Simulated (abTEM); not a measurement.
# Monolayer SnS₂ in a transmission electron microscope

Monolayer SnS₂, with a = 3.697 Å in the plane. Simulated picture (abTEM, multislice) for a parallel beam of 60 keV electrons through the single layer, with a spherical aberration of 2.0 µm and a 35 mrad aperture. Underfocus counts as positive. On the right, the intensity at the marked columns in five pictures at separate settings of the focus.

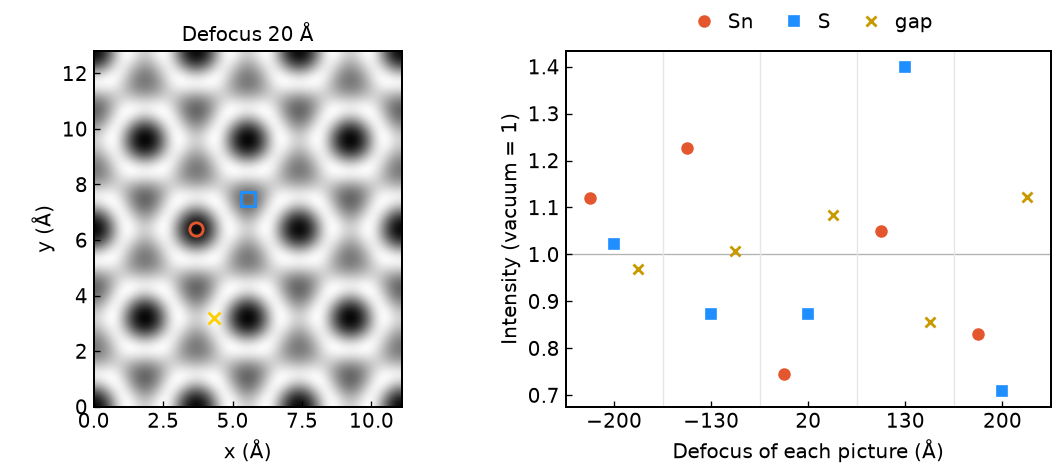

The S column is dark at a defocus of 200 Å (0.71 of the vacuum level) and bright at 130 Å (1.40). Whether atoms look dark or bright is a matter of focus, which is why such pictures are read beside a simulation. In the picture shown, the darkest of these places is the Sn column (0.75) and the brightest the gap (1.08).

The run (abTEM, HRTEM image, SnS2) took 7.2 s on 1 thread of Arm Neoverse N1, shared host.
